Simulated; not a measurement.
**Ag(100) / 1 layer Pd(100) / Ag(100): resistance against film thickness**

Wanted: interface resistance and thickness dependence for Ag(100) / 1 layer Pd(100) / Ag(100).

Main program and level: unnamed code; plane-wave DFT, PBE, PAW files; ballistic transport by layer matching (Landauer), zero bias; PAW set soft_1.

## 1. The starting structure

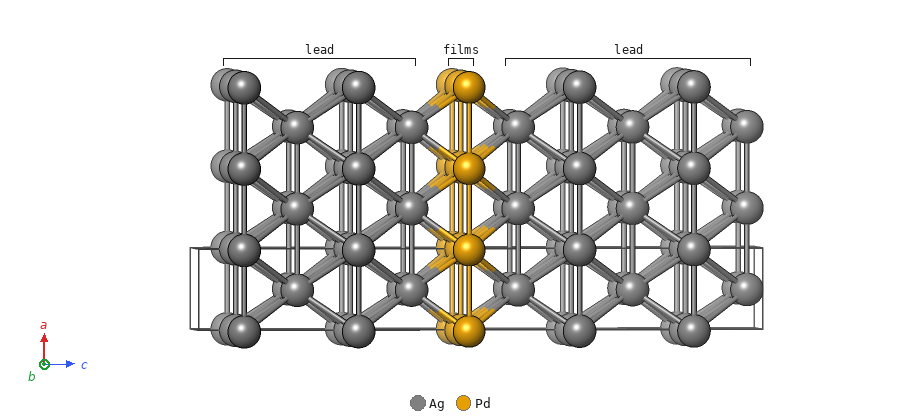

The cell as given, from the side, with the c axis across the page (silver grey, palladium orange). 3×2×1 cells are drawn. Some periodic images of atoms are drawn too.

The cell holds 10 atoms: 9 Ag and 1 Pd. Its edges and angles: a = 2.889 Å, b = 2.889 Å, c = 20.150 Å, α = 90.0°, β = 90.0°, γ = 90.0°. It derives from Ag and Pd. Regions: lead, 9 atoms (9 Ag); films, 1 atom (1 Pd). The structure is stacked along c, and the current runs across the ab planes.

## 2. With 1 layer

The film is laid into the lead at the lead's in-plane lattice, and the cell closes on the lead's own image. The mesh across the current, 26×26, is finer than the density's, because channels open and close sharply across the zone. Energies from -1 to 1 eV in steps of 0.036 eV cover the slope of the Fermi function at 300 K, so the program can form a conductance.

Input file input.yaml:

```yaml
crystal:
  lattice:
    - [2.8893797293, 0.0, 0.0]
    - [0.0, 2.8893797293, 0.0]
    - [0.0, 0.0, 20.1503328595]
  atoms:
    - { symbol: Ag, position: [0.0, 0.0, 0.050696433] }
    - { symbol: Ag, position: [0.5, 0.5, 0.152089299] }
    - { symbol: Ag, position: [0.0, 0.0, 0.2534821651] }
    - { symbol: Ag, position: [0.5, 0.5, 0.3548750311] }
    - { symbol: Pd, position: [0.0, 0.0, 0.449303567] }
    - { symbol: Ag, position: [0.5, 0.5, 0.5437321029] }
    - { symbol: Ag, position: [0.0, 0.0, 0.6451249689] }
    - { symbol: Ag, position: [0.5, 0.5, 0.7465178349] }
    - { symbol: Ag, position: [0.0, 0.0, 0.847910701] }
    - { symbol: Ag, position: [0.5, 0.5, 0.949303567] }
kpoints:
  mp_grid: { grid: [13, 13, 2] }
hamiltonian:
  xc: pbe
  pseudopotentials: { kind: paw, paw: { folder: soft_1 } }
scf:
  occupations: { method: fermi_dirac, width: 0.1 }
output:
  transmission: { leads: [[0, 1]], kmesh: [26, 26], e_range: [-1.0, 1.0], de: 0.036 }
  write_potential: true
  write_density: true
  volumetric_format: npy
  elf: true
```

Command:

```console
$ dft run input.yaml --threads 4 --pin off --max-ram 8192MiB --backend cpu --events-out ev --progress --plain --runs-dir out
```

Numbers of over 12 decimals in the logs are rounded to 6 here.

The program printed:

```text
Engine: dft, aarch64-unknown-linux-gnu
Pseudopotentials: kind: paw
Pseudopotential: Ag, paw, valence charge 19, recommended cutoff 420 eV (normal), soft_1/Ag.paw
Pseudopotential: Pd, paw, valence charge 18, recommended cutoff 420 eV (normal), soft_1/Pd.paw
Functional definition: PBE
  parameter kappa = 0.804
  parameter beta = 0.066725
  exchange = pbe_x(kappa = kappa, mu = beta*pi^2/3)
  correlation = pbe_c(beta = beta)
Crystal: 10 atoms, lattice volume = 168.225 Å³
Basis set: ecut = 420 eV, 3263 PW (Γ)
Bands: 114, of which v1, the nominal top of the filled ones, is band 95 counted from 1 (94 counted from 0)
Symmetry: 16 space group operations
Space group: P4/mmm (ITA 123), of the structure as read, at distance tolerance 5.5e-5 Å
k-points: 56 of 338
Non-local potential: Ag, projectors of the file, l = 0: 3, l = 1: 2, l = 2: 2, l = 3: 1
Non-local potential: Pd, projectors of the file, l = 0: 2, l = 1: 2, l = 2: 2, l = 3: 1
PAW form: soft (Blöchl's): semilocal exchange-correlation on the pseudo side does not see the compensation charge
PAW one-centre angular grid: Ag, 590 points (default); XC on 64 Gauss nodes
PAW one-centre angular grid: Pd, 590 points (default); XC on 64 Gauss nodes
Initial density: superposition of atomic densities (chi_scale 0.1, normalization cell, long waves of neutral atoms (reshape's long-wave potential 3.07 eV rms, cloud 2.84 Å wide))
Initial wavefunctions: pseudopotential atomic-orbital guess
Functional: x = pbe(κ = 0.804, μ = 0.219515), c = pbe(β = 0.066725)
SCF iter   1: F=—  HF=-75300.044599 eV  |F-HF|=—  |Δ(HF+E_count)|=         —  Δρ=2.14e-1  dr2=4.16e2  ethr=3.10e-3  ⟨swp⟩=4.8  Hψ=19432  notcnv=0  defer=217
preconditioner: auto → Kerker (q_TF=auto, 2.782 Å⁻¹)  [metal: Δε(μ)=0.002 eV  Ē_g=10.679 eV  σ=0.100 eV  W_gap=0.01  n_scr=60 (ndim 8)  ℏωp=29.9 eV  f_vac=0.000  D(μ)=4.72/eV (n_scr^D=26)]
SCF iter   2: F=—  HF=-75290.813201 eV  |F-HF|=—  |Δ(HF+E_count)|=    9.23e0  Δρ=9.63e-2  dr2=9.95e1  ethr=3.10e-3  ⟨swp⟩=2.1  Hψ=12840  notcnv=0  defer=437
SCF iter   3: F=—  HF=-75288.646109 eV  |F-HF|=—  |Δ(HF+E_count)|=    2.17e0  Δρ=1.77e-2  dr2=8.14e-1  ethr=3.10e-3  ⟨swp⟩=2.1  Hψ=8325  notcnv=0  defer=483
SCF iter   4: F=—  HF=-75288.568191 eV  |F-HF|=—  |Δ(HF+E_count)|=   7.79e-2  Δρ=8.88e-3  dr2=7.85e-1  ethr=4.31e-4  ⟨swp⟩=2.0  Hψ=12755  notcnv=0  defer=509
SCF iter   5: F=—  HF=-75288.543957 eV  |F-HF|=—  |Δ(HF+E_count)|=   2.42e-2  Δρ=3.53e-3  dr2=2.06e-1  ethr=4.16e-4  ⟨swp⟩=1.0  Hψ=5870  notcnv=0  defer=509
SCF iter   6: F=—  HF=-75288.535999 eV  |F-HF|=—  |Δ(HF+E_count)|=   7.96e-3  Δρ=1.24e-3  dr2=3.43e-2  ethr=1.09e-4  ⟨swp⟩=1.1  Hψ=6776  notcnv=0  defer=507
SCF iter   7: F=—  HF=-75288.534447 eV  |F-HF|=—  |Δ(HF+E_count)|=   1.55e-3  Δρ=4.79e-4  dr2=1.26e-3  ethr=1.81e-5  ⟨swp⟩=1.0  Hψ=6444  notcnv=0  defer=508
SCF iter   8: F=—  HF=-75288.534386 eV  |F-HF|=—  |Δ(HF+E_count)|=   6.19e-5  Δρ=1.63e-4  dr2=5.72e-4  ethr=6.69e-7  ⟨swp⟩=2.0  Hψ=10594  notcnv=0  defer=508
SCF iter   9: F=—  HF=-75288.534365 eV  |F-HF|=—  |Δ(HF+E_count)|=   2.11e-5  Δρ=7.53e-5  dr2=1.06e-4  ethr=3.03e-7  ⟨swp⟩=1.0  Hψ=5870  notcnv=0  defer=508
SCF iter  10: F=—  HF=-75288.534345 eV  |F-HF|=—  |Δ(HF+E_count)|=   1.92e-5  Δρ=3.31e-5  dr2=2.15e-5  ethr=5.63e-8  ⟨swp⟩=1.0  Hψ=5870  notcnv=0  defer=508
SCF iter  11: F=—  HF=-75288.534349 eV  |F-HF|=—  |Δ(HF+E_count)|=   3.67e-6  Δρ=1.09e-5  dr2=1.49e-6  ethr=1.14e-8  ⟨swp⟩=1.0  Hψ=5878  notcnv=0  defer=508
SCF iter  12: F=—  HF=-75288.534349 eV  |F-HF|=—  |Δ(HF+E_count)|=   8.31e-8  Δρ=4.44e-6  dr2=5.84e-7  ethr=7.90e-10  ⟨swp⟩=1.1  Hψ=5876  notcnv=0  defer=508
SCF iter  13: F=-75288.534349 eV  HF=-75288.534349 eV  |F-HF|=5.48e-8  |Δ(HF+E_count)|=   2.31e-8  Δρ=1.60e-6  dr2=5.78e-8  ethr=5.29e-11  ⟨swp⟩=8.2  Hψ=22648  notcnv=0
SCF 1 converged in 13 iterations: F = -75288.534349 eV  dr2 = 5.78e-8
  greatest PAW one-centre occupation: 1.001 electrons in one spin orbital (limit 2), on the Ag atom at site 5 (counted from 0), in its partial waves of l = 0
transmission: 289 of 2835 steps passed
transmission: 567 of 2835 steps passed
[...]
transmission: 2835 of 2835 steps passed
SCF converged after 13 iterations
Free energy (F): -75288.534349 eV
Harris-Foulkes:  -75288.534349 eV  (|F-HF|=5.48e-8)
Internal energy: -75288.444872 eV  (E = F + TS)
E sigma→0 (E₀):  -75288.489610 eV
Entropy (-TS):   -0.089477 eV (-8.948 meV/atom)
Fermi energy:    17.452966 eV
--- Per-component energies (eV) ---
  E_band       = -2266.406325
  E_kinetic    = 4661.125766
  E_local      = -20658.498692  (includes V_loc(G=0)·N_el)
  E_nonlocal   = 656.381933
  E_hartree    = 9995.669143
  E_xc         = -1571.773449
  E_vxc        = -1989.520269  (∫ρ·V_xc dr)
  E_paw        = -39409.221460  (= ΣΔE_a)
  E_vpaw       = -4927.233577  (= ΣTr[D̂ρ^β])
  E_aug_tail   = 0.003545  (compensation charges beyond the density's cutoff)
  E_ewald      = -28962.131659
  E_smearing   = -0.089477  (= −TS)
  E_closure    = -0.000000  (closes the sum)
  Σ components = -75288.534349   (vs F -75288.534349, Δ=0.00e0)
--- Band table (eV; the first three rows and the last of 56) ---
  k-point 0: bands = [... 91 lower, 14.5530, 14.6726, 15.6130, 16.4782, 16.4782, 16.8472, 17.3990, 17.4223, ... 15 higher]
  k-point 1: bands = [... 91 lower, 14.5818, 15.1814, 15.9411, 16.2677, 16.4782, 16.4782, 16.8472, 18.4853, ... 15 higher]
  k-point 2: bands = [... 91 lower, 14.7525, 14.9940, 15.7185, 16.2455, 16.4940, 16.8020, 17.6923, 17.7913, ... 15 higher]
  k-point 55: bands = [... 91 lower, 19.1023, 19.4659, 19.6877, 20.7078, 20.7362, 21.3640, 21.3806, 22.8236, ... 15 higher]
--- Transmission ---
  basis      : 69 plane waves across, 27 finite elements along
  points     : 105, standing for a mesh of 26 x 26
  filling    : by the input's occupations and mesh, since the crystals that have channels conduct as metals do. If one of these is a semiconductor, that mesh has misplaced its level
  energies   : 56 from -1.000000 to 0.980000 eV about the Fermi level, 0.036000 eV apart; the leads are filled to 0.000000 eV, and channels, transmission and decay are at 0.008000 eV
  crystal 0  : Ag1, at the sites [0, 1], period 2.0431 Å, over 18.39 Å; its Hamiltonian steps by up to 2.9 meV
    offset         : up to 0.0000 Å between an atom of the period and one for which it stands
    filled         : 48.8 meV over the level at which it is neutral
    channels       : 9.245562e-1 a spin
    conductance    : 8.5776e14 S/m² at 300 K; may be off by some 0.0 % by where its bands' edges are placed, 4.6 % from the k-mesh, 0.8 % from the distance to neutral
    slowest decay  : 0.0488 /Å at (0.5000, 0.2308)
  junction   : crystal 0 to crystal 0, -0.70 to 17.41 Å
    transmission   : 7.621566e-1 a spin
    conductance    : 7.0516e14 S/m² at 300 K (6.8984e14 on every other point, 7.0541e14 on every other energy)
    error estimate : 0.0 % from the energy spacing and 0.0 % from band edges of the leads and from resonances (wavevectors taken as independent; lower de), 2.6 % from the k-mesh, 0.2 % from the steps of its leads' Hamiltonians or their offsets (lay more layers), 1.7 % from the distance to neutral
    resistance     : 2.5232e-4 Ω µm² beyond half of each lead's own
```

Elapsed: 2.3 min, on 4 threads of Arm Neoverse V1, shared host; peak memory 1.1 GiB; 9 min of CPU time.

This step gave:

| Quantity | Value |
| --- | --- |
| free energy | -75288.5343 eV |
| energy at zero smearing | -75288.4896 eV |
| Fermi energy | 17.45 eV |
| cell area | 8.349 Å² |
| step of the lead's potential | 2.9 meV |
| ballistic conductance of the lead | 8.58e14 S/m² |
| estimated errors of the lead's conductance | 0, 4.6, 0.8 % (band edges, k-mesh, distance from neutral) |
| lead conductance per cell | 0.9242 G₀ |
| conductance of the junction | 7.05e14 S/m² |
| junction conductance per cell | 0.7598 G₀ |
| estimated errors of the junction's conductance | 0, 0, 2.6, 0.2, 1.7 % (energy step, band edges, k-mesh, leads' steps, distance from neutral) |
| area resistance that the stack adds (contact term taken off, spin by spin) | 0.2523 fΩ m² |

Per spin. Table of transmission, zone mean by energy, zero at the Fermi level:

```csv
energy (eV),"transmission, zone mean"
-1.000,0.466
-0.892,0.474
-0.784,0.551
-0.640,0.622
-0.532,0.648
-0.424,0.670
-0.316,0.692
-0.172,0.725
-0.064,0.742
0.008,0.762
0.044,0.772
0.152,0.799
0.296,0.810
0.404,0.820
0.512,0.834
0.620,0.842
0.764,0.848
0.872,0.857
0.980,0.861
```

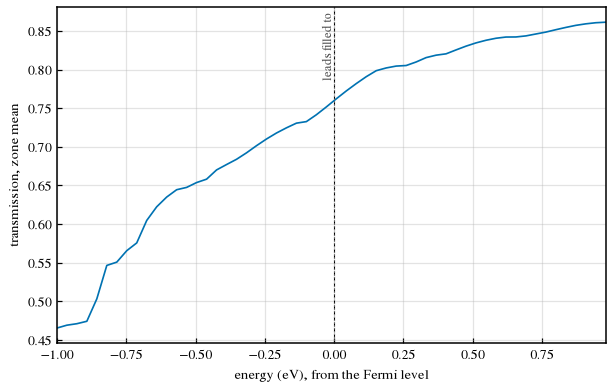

Transmission, zone mean, plotted against energy.

Per spin. The open channels, zone mean, lead by energy, zero at the Fermi level:

```csv
energy (eV),"open channels, zone mean, lead"
-1.000,0.800
-0.892,0.818
-0.784,0.818
-0.640,0.842
-0.532,0.883
-0.424,0.889
-0.316,0.901
-0.172,0.925
-0.064,0.913
0.008,0.925
0.044,0.936
0.152,0.954
0.296,0.936
0.404,0.936
0.512,0.960
0.620,0.960
0.764,0.972
0.872,0.972
0.980,0.990
```

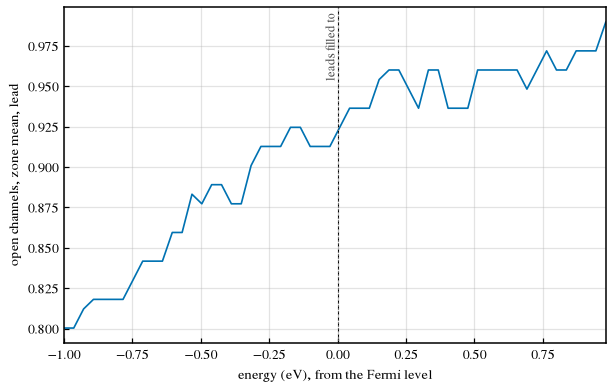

Open channels, zone mean, lead against energy.

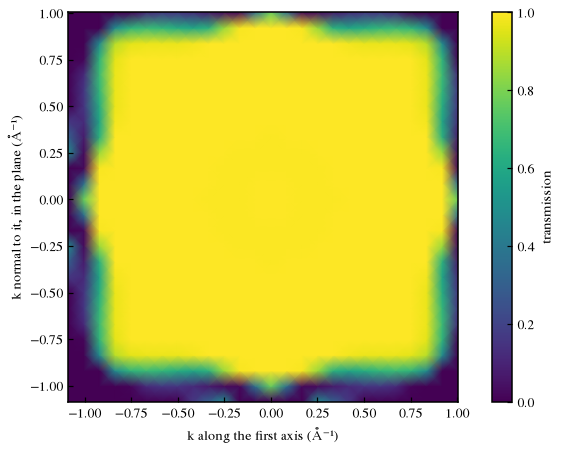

Transmission over k1 and k2. At 0.0080 eV from the Fermi level.

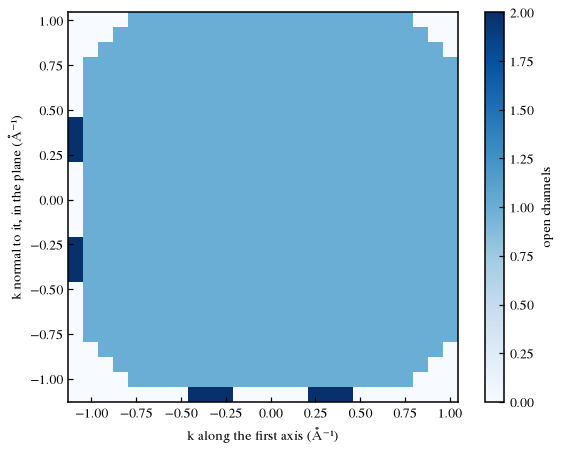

Open channels over k1 and k2. At 0.0080 eV from the Fermi level.

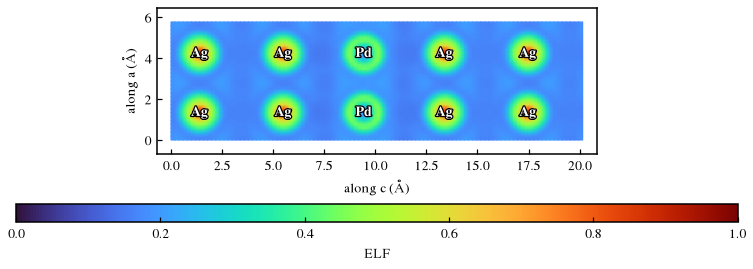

ELF in the ca plane at fractional y = 0.000, with atoms of Ag and Pd within 0.2 Å of it. It is the smooth field of the valence electrons, not physical close to the nuclei. The map starts off the cell's origin, so that atoms lie inside it.

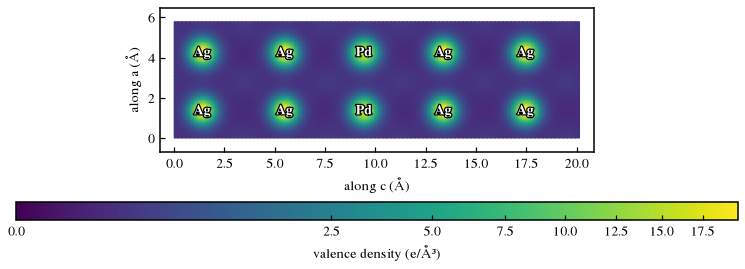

Valence density in the ca plane at fractional y = 0.000, with atoms of Ag and Pd within 0.2 Å of it. It is the smooth field of the valence electrons, not physical close to the nuclei. The map starts off the cell's origin, so that atoms lie inside it. The colour scale is stretched toward low values.

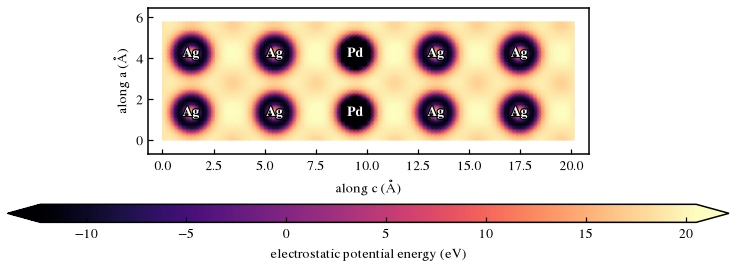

Electrostatic potential energy in the ca plane at fractional y = 0.000, with atoms of Ag and Pd within 0.2 Å of it. With pseudopotentials it is smooth inside the atoms' cores, unlike the true potential. The map starts off the cell's origin, so that atoms lie inside it.

The lead's potential steps by 2.9 meV from period to period, small in itself. The program estimates the junction's conductance to 2.6 % from the k-mesh, 1.7 % from the leads' distance from neutral and 0.2 % from their steps.

By hand: 1/G − 1/G_lead = 1/0.7052 − 1/0.8578 = 0.252 fΩ m² with G in 10¹⁵ S/m².

## 3. With 3 layers, film layers 3

The stack now holds 3 film layers; the k-mesh follows the cell, and the energies span -0.27 to 0.27 eV.

System of this step: Ag(100) / 3 layers Pd(100) / Ag(100). The cell holds 12 atoms: 9 Ag and 3 Pd. Its edges and angles: a = 2.889 Å, b = 2.889 Å, c = 23.675 Å, α = 90.0°, β = 90.0°, γ = 90.0°. It derives from Ag and Pd. Regions: lead, 9 atoms (9 Ag); films, 3 atoms (3 Pd). The structure is stacked along c, and the current runs across the ab planes.

Input file input.yaml:

```yaml
crystal:
  lattice:
    - [2.8893797293, 0.0, 0.0]
    - [0.0, 2.8893797293, 0.0]
    - [0.0, 0.0, 23.6751985785]
  atoms:
    - { symbol: Ag, position: [0.0, 0.0, 0.0431485293] }
    - { symbol: Ag, position: [0.5, 0.5, 0.129445588] }
    - { symbol: Ag, position: [0.0, 0.0, 0.2157426466] }
    - { symbol: Ag, position: [0.5, 0.5, 0.3020397052] }
    - { symbol: Pd, position: [0.0, 0.0, 0.3824093133] }
    - { symbol: Pd, position: [0.5, 0.5, 0.4568514707] }
    - { symbol: Pd, position: [0.0, 0.0, 0.5312936281] }
    - { symbol: Ag, position: [0.5, 0.5, 0.6116632361] }
    - { symbol: Ag, position: [0.0, 0.0, 0.6979602948] }
    - { symbol: Ag, position: [0.5, 0.5, 0.7842573534] }
    - { symbol: Ag, position: [0.0, 0.0, 0.870554412] }
    - { symbol: Ag, position: [0.5, 0.5, 0.9568514707] }
kpoints:
  mp_grid: { grid: [13, 13, 2] }
hamiltonian:
  xc: pbe
  pseudopotentials: { kind: paw, paw: { folder: soft_1 } }
scf:
  occupations: { method: fermi_dirac, width: 0.1 }
output:
  transmission:
    leads: [[0, 1]]
    kmesh: [26, 26]
    e_range: [-0.27, 0.27]
    de: 0.036
  write_potential: true
  write_density: true
  volumetric_format: npy
```

The program printed:

```text
[...]
Crystal: 12 atoms, lattice volume = 197.653 Å³
Basis set: ecut = 420 eV, 3835 PW (Γ)
Bands: 135, of which v1, the nominal top of the filled ones, is band 113 counted from 1 (112 counted from 0)
Symmetry: 16 space group operations
[...]
k-points: 56 of 338
[...]
--- Transmission ---
  basis      : 69 plane waves across, 33 finite elements along
  points     : 105, standing for a mesh of 26 x 26
[...]
filled         : 38.7 meV over the level at which it is neutral
    channels       : 9.245562e-1 a spin
[...]
slowest decay  : 0.0488 /Å at (0.5000, 0.2308)
  junction   : crystal 0 to crystal 0, -0.70 to 20.93 Å
    transmission   : 6.452508e-1 a spin
[...]
resistance     : 6.1163e-4 Ω µm² beyond half of each lead's own
[key lines of the parts left out:]
SCF converged after 13 iterations
Free energy (F): -89234.301705 eV
Fermi energy:    17.764392 eV
```

The job ended after 94 s (4 threads; peak memory 1.4 GiB; 5.9 min of CPU time).

Numbers from this step:

```
free energy                                                                : -89234.3017 eV
energy at zero smearing                                                    : -89234.1820 eV
Fermi energy                                                               : 17.76 eV
step of the lead's potential                                               : 3.6 meV
ballistic conductance of the lead                                          : 8.56e14 S/m²
estimated errors of the lead's conductance                                 : 0, 4.6, 0.6 % (band edges, k-mesh, distance from neutral)
lead conductance per cell                                                  : 0.9222 G₀
conductance of the junction                                                : 5.62e14 S/m²
junction conductance per cell                                              : 0.6053 G₀
estimated errors of the junction's conductance                             : 0.3, 0, 3.9, 1.6, 8.6 % (energy step, band edges, k-mesh, leads' steps, distance from neutral)
area resistance that the stack adds (contact term taken off, spin by spin) : 0.6116 fΩ m²
```

Per spin. Transmission, zone mean against energy, zero at the Fermi level:

```csv
energy (eV),"transmission, zone mean"
-0.270,0.457
-0.234,0.444
-0.198,0.445
-0.162,0.438
-0.126,0.425
-0.090,0.484
-0.054,0.526
-0.018,0.579
0.018,0.645
0.054,0.668
0.090,0.678
0.126,0.685
0.162,0.690
0.198,0.693
0.234,0.696
0.270,0.698
```

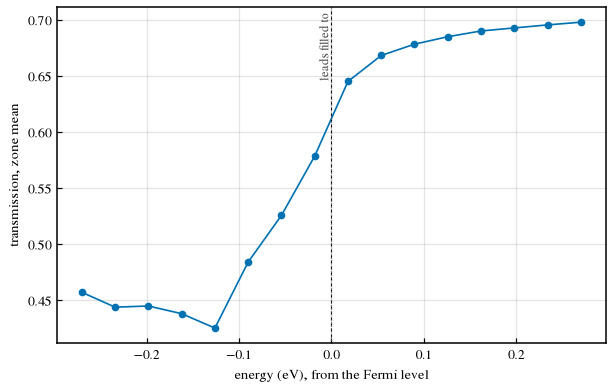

Transmission, zone mean against energy.

The conductance of the junction is 5.6e14 S/m², 20 % under the 7.1e14 S/m² of the last finished run.

[end of part 1 of 2]

[Logs are printed without paths, hosts, clocks, repeated set-up lines and the standing remarks that a program may print on its own settings, such as how far it seeks lower states.]

[Hosts, paths, dates, database ids (printed as entryN), source tags and the programs' standing remarks are cut or masked in the printed files.]
